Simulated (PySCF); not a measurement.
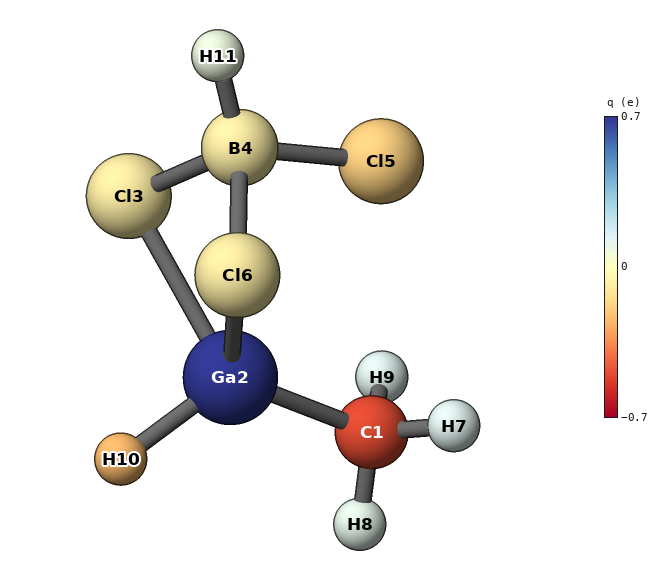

Atoms are coloured by their ESP-fitted charges. The geometry was computed by an optimisation with GFN2-xTB. No frequency run is at hand to confirm it as a minimum. Method: PBE0/pcSseg-1, gas phase (PySCF 2.14.0).

List the ESP-fitted charges.

```
atom  value (e)
  C1      −0.49
 Ga2       0.68
 Cl3      −0.07
  B4      −0.07
 Cl5      −0.18
 Cl6      −0.07
  H7       0.13
  H8       0.11
  H9       0.12
 H10      −0.24
 H11       0.08
```

The geometry is semi-empirical. Around B, Ga such bond lengths and angles can be off by a tenth of an ångström or more and by several degrees, and values that hang on the shape move with them.

Run time: the PBE0/pcSseg-1 NMR shielding run behind this (11 atoms in its input) took 56 s of wall time on one thread of Arm Neoverse N1, with a peak memory of 0.78 GiB. The host was shared, so the time is rough.
